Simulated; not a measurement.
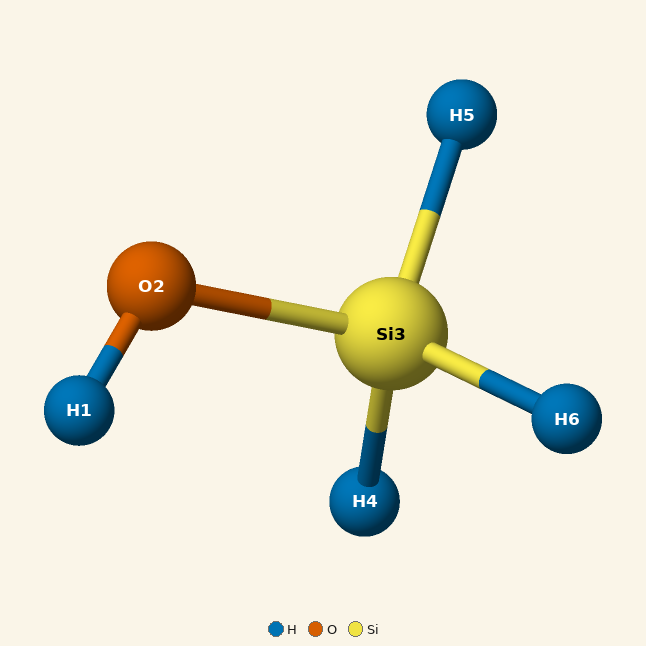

Sticks follow a distance rule. Harmonic vibrations computed with RKS PBE0-D4/def2-TZVP at a stationary point of the same level.

Question: Minimum or transition state?

Answer: A minimum: no imaginary frequency, and the lowest mode lies at 196 cm⁻¹.

Question: List the wavenumbers.

Answer: 12 modes: 196, 680, 719, 848, 908, 947, 967, 993, 2208, 2212, 2260, 3931 cm⁻¹.

Time and hardware: the PBE0-D4/def2-TZVP vibrational analysis behind this (6 atoms in its input) took 11 s of wall time on 4 threads of Arm Neoverse V2. The host was shared, and the program was a development build.
